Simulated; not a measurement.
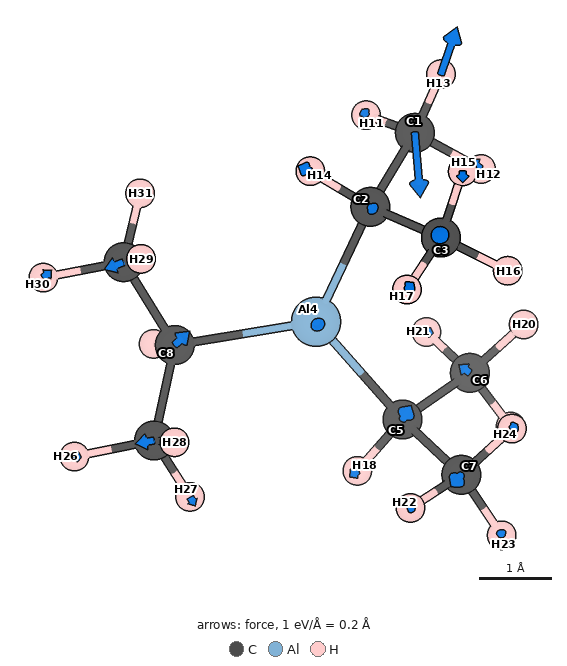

Starting geometry of C9H21Al (coarse preliminary run) with the computed forces as blue arrows. The picture is a ball-and-stick view, seen at a tilt.

The start comes from a force field.

All numbers below come from RKS PBE-D4/def2-SVP. Set-up: force threshold 0.03 eV/Å; at most 200 steps.

Is this structure relaxed? If not, where do the atoms go?

It isn't relaxed: the largest force vector, on a C atom, is 5.14 eV/Å. The final displacements have little in common with the starting forces (cosine between the two patterns 0.07). An H atom moves most after the best rigid fit: 0.63 Å. By element the largest moves are H 0.63 Å, C 0.40 Å, Al 0.06 Å. Among the contacts that change: C–H 1.015 → 1.115 Å, Al–C 2.060 → 1.998 Å, C–H 1.160 → 1.112 Å, C–C 1.495 → 1.542 Å. Among the angles between lasting bonds that change: H–C–H 113.0° → 106.6°, C–C–H 106.7° → 112.0°, C–C–Al 114.9° → 109.6°. After 12 geometry steps the energy has fallen by 62.9 kJ/mol. The largest force component goes from 3.4 to 0.023 eV/Å. The forces were under the threshold at step 3 (counted from 0), but the run went on from there.

Time and hardware: the run behind this (31 atoms in its input) took 24 s (wall time) on one NVIDIA H100 GPU, with 4 threads of AMD EPYC 7R13. The command was `dft run in.yaml --threads 4 --pin off --events-out ev --progress --plain --max-ram 41984MiB --backend cuda --devices 0, --max-vram 37GiB`. The host and GPU were shared, so the time is rough. The program was a development build.
